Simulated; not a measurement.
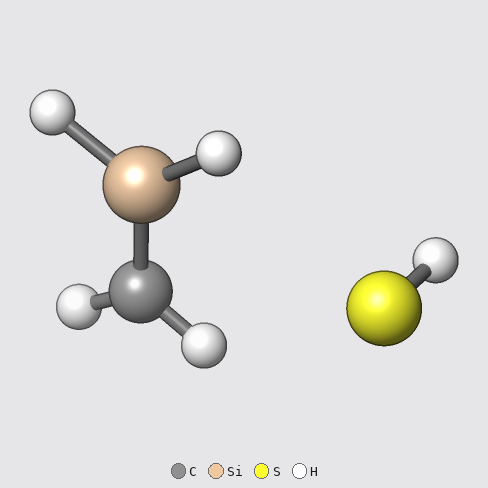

State: charge −1, singlet. The geometry was computed by an optimisation with PBE0-D4/def2-TZVPD. No frequency run is at hand to confirm it as a minimum. Method: RHF-CCSD(T), frozen core/def2-TZVPPD.

**What is the T1 diagnostic?**

0.014.

Cost: the CCSD(T)/def2-TZVPPD run behind this (8 atoms in its input) took 71 s (wall time) on 2 threads of Arm Neoverse V1. The host was shared, and the program was a development build.
